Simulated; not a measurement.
# States layer by layer in three layers of 1T-PtS₂

The density of states of three layers of 1T-PtS₂, projected onto the atoms of each layer (r²SCAN-D4, 18 × 18 k-points in the plane). Symbols along the top name the layers, the dashed line is the valence edge. The brightest or darkest 1 % of values share one colour.

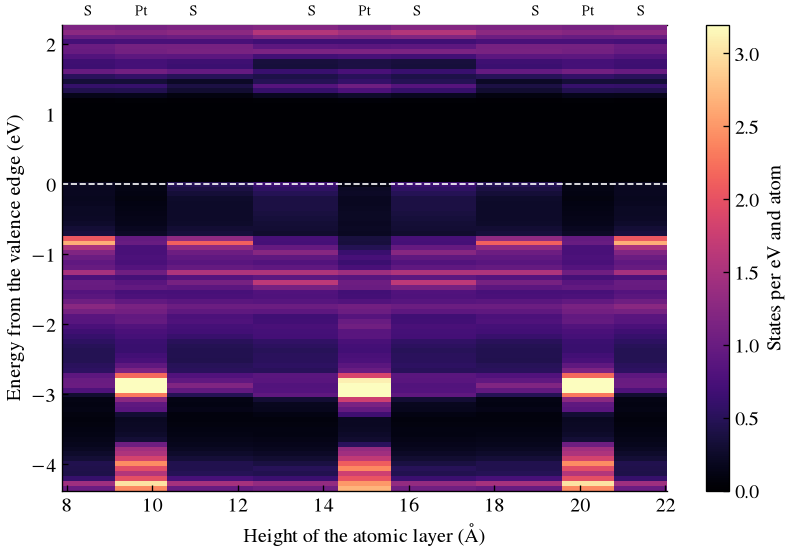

On this mesh of k-points the gap is 1.16 eV, and no layer has states in it. In the top 1 eV of the valence band the S layers at 8.5 and 21.4 Å have the most states per atom (0.66 per eV), in the lowest 1 eV of the conduction band the Pt layers at 9.7, 15.0 and 20.2 Å (0.63). Only some of the empty bands were computed, so the map stops below the last of them and may lack states near its top. Spin–orbit coupling is left out.

Run time: 81 s on 4 threads of Arm Neoverse V1, shared host (SCF and DOS, r2SCAN-D4, PtS2, 9 atoms, k-mesh 18×18×1, cutoff 500 eV).
